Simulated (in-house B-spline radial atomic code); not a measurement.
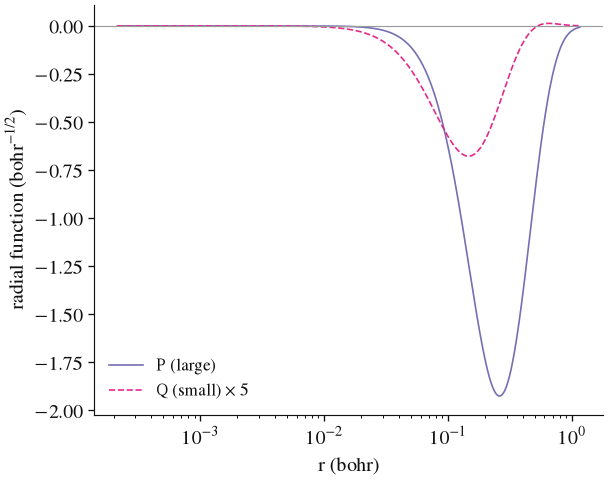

Np⁴⁰⁺ (Z = 93, 53 electrons) in the configuration [Kr] 4d10 4f7 (open shells shared over both j by 2j + 1). Computed with an in-house B-spline radial code: Dirac-Hartree-Fock, average of configuration, Fermi nucleus, basis-set limit.

The plot shows the large and small radial components of one occupied spinor.

> Which spinor (n, l, j) is it?

It is 4f5/2. The spinor has κ = 3: the large component has l = 3 and 0 radial nodes, the small one has l = 2. The small component carries 0.30 % of the norm; ⟨r⟩ = 0.307 bohr and the eigenvalue is −1857 eV. The nodes of P give n − l − 1 and its extent picks the shell; Q has as many nodes as P for κ < 0 and one more for κ > 0.

A run of the calculation behind this needed 0.92 s (wall time) on one thread (processor not recorded).
